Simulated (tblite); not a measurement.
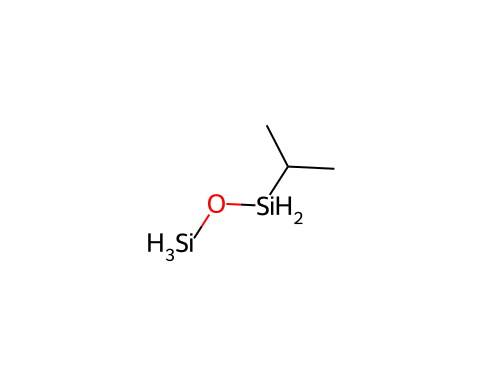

Figure made from data computed with tblite.

A structural formula.

Q: Transcribe the drawing into SMILES.

A: CC(C)[SiH2]O[SiH3]

Q: What is the molecular formula?

A: C3H12OSi2.

Q: An optimisation with GFN2-xTB gave a structure of which point group?

A: C1. Other conformers may differ.

The GFN2-xTB harmonic vibrations run behind this (18 atoms in its input) took 1.6 s of wall time on one thread of AMD EPYC, with a peak memory of 0.18 GiB. The host was shared, so the time is rough.
